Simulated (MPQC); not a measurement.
# SnH4 (SMILES [H][Sn]([H])([H])[H]): levels of theory compared

Aim: a comparison of 3 runs (HF/STO-3G, HF/3-21G, PBE/STO-3G) of SnH4. 

The results are computed with MPQC 2.3.1.

4 further runs of the same task are left out: 1 that didn't finish, 3 set aside as unsound or not needed.

**1. Starting point**

The species is SnH4 (5 atoms), meant as a singlet with charge 0. SMILES: `[H][Sn]([H])([H])[H]`. Geometry: a GFN2-xTB relaxation, a rough one for these elements and not checked as a minimum.

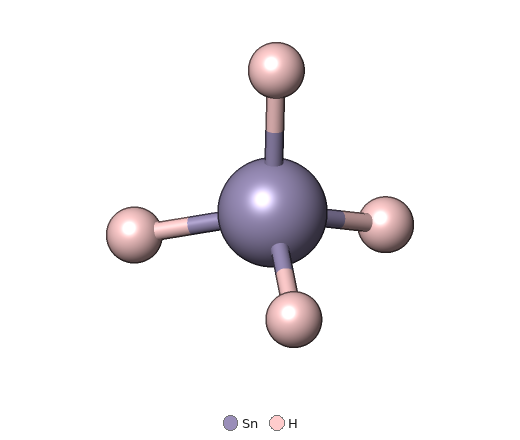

The structure, seen from a chosen angle (tin purple, hydrogen pink).

**2. Energy and gradient at HF/STO-3G (run 1)**

mol.in reads:

```
molecule<Molecule>: (
  symmetry = c1
  unit = bohr
  { atoms geometry } = {
    Sn [ -0.00187083  -0.00043464  -0.00090707 ]
    H  [ 0.02265782  -0.03490324   3.09578713 ]
    H  [ 2.91148214   0.02033345  -1.04855233 ]
    H  [ -1.47349505   2.53616364  -0.99615023 ]
    H  [ -1.45877408  -2.52115921  -1.05019640 ]
  }
)
basis<GaussianBasisSet>: (
  name = "STO-3G"
  molecule = $:molecule
  basisdir = "."
  puream = yes
)
mpqc: (
  checkpoint = no
  savestate = no
  restart = no
  do_energy = yes
  do_gradient = yes
  optimize = no
  mole<CLHF>: (
    molecule = $:molecule
    basis = $:basis
    total_charge = 0
    memory = 1000000000
    print_evals = yes
    maxiter = 120
    value_accuracy = 1e-08
  )
)
```

The basis set STO-3G is read from a file made from the Basis Set Exchange's data (not shown).

Launch:

```bash
$ mpqc mol.in > mol.out
```

The log of the run:

```text
MPQC: Massively Parallel Quantum Chemistry
[...]
  CLSCF::init: total charge = 0
[...]
  nbasis = 31
[...]
  iter     1 energy = -5965.3710932870 delta = 5.83485e-01
[...]
  LUMO is    28   A =   0.489956
  total scf energy = -5965.6187448204
[...]
Value of the MolecularEnergy: -5965.6187448204
  Gradient of the MolecularEnergy:
      1   -0.0002703893
      2   -0.0003118542
      3   -0.0002807918
      4    0.0001625564
      5   -0.0000604390
      6    0.0032318530
      7    0.0028969298
      8    0.0000402754
      9   -0.0009334542
     10   -0.0014815209
     11    0.0026873297
     12   -0.0010652961
[...]
      symmetry = c1
[...]
```

Run time: 0.42 s. Hardware: 1 thread of Arm Neoverse V1, shared host.

**3. Energy and gradient at HF/3-21G (run 2)**

mol.in reads:

```
% H4Sn
molecule<Molecule>: (
  symmetry = c1
  unit = angstrom
  { atoms geometry } = {
    Sn [ -0.000990    -0.000230    -0.000480 ]
    H  [ 0.011990    -0.018470     1.638220 ]
    H  [ 1.540690     0.010760    -0.554870 ]
    H  [ -0.779740     1.342080    -0.527140 ]
    H  [ -0.771950    -1.334140    -0.555740 ]
  }
)
basis<GaussianBasisSet>: (
  name = "3-21G"
  molecule = $:molecule
  basisdir = "."
  puream = yes
)
mpqc: (
  checkpoint = no
  savestate = no
  restart = no
  do_energy = yes
  do_gradient = yes
  optimize = no
  mole<CLHF>: (
    molecule = $:molecule
    basis = $:basis
    total_charge = 0
    memory = 1000000000
    print_evals = yes
    maxiter = 120
    value_accuracy = 1e-08
  )
)
```

The basis set 3-21G is read from a file made from the Basis Set Exchange's data (not shown).

Launch:

```bash
$ mpqc mol.in > mol.out
```

The log of the run:

```text
MPQC: Massively Parallel Quantum Chemistry
[...]
  CLSCF::init: total charge = 0
[...]
  nbasis = 39
[...]
  iter     1 energy = -5997.3167171832 delta = 4.53057e-01
[...]
  LUMO is    28   A =   0.158503
  total scf energy = -5998.5356710555
[...]
Value of the MolecularEnergy: -5998.5356710555
  Gradient of the MolecularEnergy:
      1   -0.0001243835
      2   -0.0003484917
      3   -0.0002527695
      4   -0.0001606187
      5    0.0003631348
      6   -0.0343931368
      7   -0.0325385556
      8   -0.0002176673
      9    0.0117882829
     10    0.0163925943
     11   -0.0281426118
     12    0.0110346908
[...]
      symmetry = c1
[...]
```

It took 0.97 s on 1 thread of Arm Neoverse V1, shared host.

**4. Energy and gradient at PBE/STO-3G (run 3)**

mol.in reads:

```
molecule<Molecule>: (
    symmetry = c1
    unit = angstrom
    { atoms geometry } = {
        Sn [ -0.000990      -0.000230      -0.000480 ]
        H  [ 0.011990      -0.018470       1.638220 ]
        H  [ 1.540690       0.010760      -0.554870 ]
        H  [ -0.779740       1.342080      -0.527140 ]
        H  [ -0.771950      -1.334140      -0.555740 ]
    }
)
basis<GaussianBasisSet>: (
    name = "STO-3G"
    molecule = $:molecule
    basisdir = "."
    puream = yes
)
mpqc: (
    checkpoint = no
    savestate = no
    restart = no
    do_energy = yes
    do_gradient = yes
    optimize = no
    mole<CLKS>: (
        molecule = $:molecule
        basis = $:basis
        total_charge = 0
        memory = 1000000000
        print_evals = yes
        maxiter = 120
        value_accuracy = 1e-08
        functional<StdDenFunctional>: ( name = "PBE" )
        integrator<RadialAngularIntegrator>: ( grid = xfine )
    )
)
```

The basis set STO-3G is read from a file made from the Basis Set Exchange's data (not shown).

Launch:

```bash
$ mpqc mol.in > mol.out
```

The log of the run:

```text
MPQC: Massively Parallel Quantum Chemistry
[...]
  CLSCF::init: total charge = 0
[...]
  nbasis = 31
[...]
  WARNING: BeckeIntegrationWeight usually uses the atomic maximum
           probability radius, however this is not available for
[...]
  Integrated electron density error = 0.000730277834
  iter     1 energy = -5966.8806103517 delta = 5.83485e-01
[...]
  Integrated electron density error = -0.000000001846
  iter     8 energy = -5967.0953885487 delta = 2.37135e-06
  Integrated electron density error = -0.000000001844
  iter     9 energy = -5967.0953885480 delta = 3.23735e-07
  Integrated electron density error = -0.000000001844
  iter    10 energy = -5967.0953885480 delta = 1.38017e-08
[...]
  LUMO is    28   A =   0.264316
  total scf energy = -5967.0953885480
[...]
  Integrated electron density error = -0.000000002712
  Total Gradient:
[...]
Value of the MolecularEnergy: -5967.0953885480
  Gradient of the MolecularEnergy:
      1   -0.0001717978
      2   -0.0002318697
      3   -0.0001987121
      4    0.0001238918
      5   -0.0000567254
      6    0.0030913813
      7    0.0027882848
      8    0.0000317028
      9   -0.0009256145
     10   -0.0014399996
     11    0.0025710353
     12   -0.0010226894
[...]
        symmetry = c1
[...]
```

Run time: 9.6 s. Hardware: 1 thread of Arm Neoverse V1, shared host.

**5. The series**

| run | level | integration grid | energy (Eh) | HOMO energy (eV) | LUMO energy (eV) | HOMO–LUMO gap (eV) | wall time |
| --- | --- | --- | --- | --- | --- | --- | --- |
| 1 | HF/STO-3G | – | -5965.618745 | -10.48 | 13.33 | 23.82 | 0.42 s |
| 2 | HF/3-21G | – | -5998.535671 | -12.29 | 4.31 | 16.60 | 0.97 s |
| 3 | PBE/STO-3G | xfine | -5967.095389 | -5.84 | 7.19 | 13.03 | 9.6 s |

**6. What came out**

| quantity | value |
| --- | --- |
| run 3: total energy | -5967.09539 Eh |
| run 3: HOMO energy | -5.84 eV |
| run 3: LUMO energy | 7.19 eV |
| run 3: HOMO–LUMO gap | 13.03 eV |
| run 3: largest force on an atom | 0.160 eV/Å |

In words: The HOMO–LUMO gap runs from 13.03 eV (PBE/STO-3G) to 23.82 eV (HF/STO-3G). Exact exchange widens orbital gaps. In runs 1, 3 the basis is minimal, so the values are rough. In runs 1, 2, 3 relativity is left out where basis or elements ask for it. All runs together took 11 s, the longest 9.6 s.
